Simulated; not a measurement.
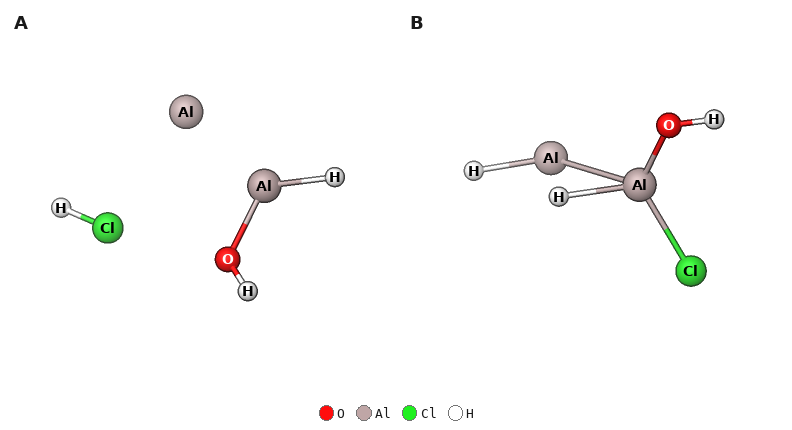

2 stationary structures of one formula. Geometries: PBE0-D4/def2-TZVP. Electronic energies: RHF-CCSD(T) (frozen core)/def2-TZVPP, without zero-point energy. No frequency run is at hand to confirm each as a minimum. Each is one conformer, not always the lowest.

Question: Which structure is the most stable?

Answer: B is lowest (C1); A lies 207.8 kJ/mol above it (Cs).

Give E(B) − E(A) in kJ/mol at these levels too: B3LYP-D4/def2-TZVPP; PBE0-D4/def2-TZVP; ωB97M-V/def2-TZVPP; RHF-CCSD(T) (frozen core)/def2-TZVPP; PBE-D4/def2-TZVPP; PBE0-D4/def2-TZVPP; r2SCAN-D4/def2-TZVPP.

```
                               level  E(B) − E(A) (kJ/mol)
                 B3LYP-D4/def2-TZVPP                −205.6
                   PBE0-D4/def2-TZVP                −213.4
                  ωB97M-V/def2-TZVPP                −210.4
RHF-CCSD(T) (frozen core)/def2-TZVPP                −207.8
                   PBE-D4/def2-TZVPP                −203.5
                  PBE0-D4/def2-TZVPP                −211.6
                r2SCAN-D4/def2-TZVPP                −236.2
```

Run times: 14 timed runs behind this (inputs of 7 atoms) took 2.2 s to 2 min of wall time each (median 5.5 s), on 2 threads of Arm Neoverse V2. For example: PBE-D4/def2-TZVPP (2 runs), 2.2 to 2.5 s each; PBE0-D4/def2-TZVP (2 runs), 38 s to 2 min each. This isn't a like-for-like benchmark. The hosts were shared with other jobs. The program was a development build.
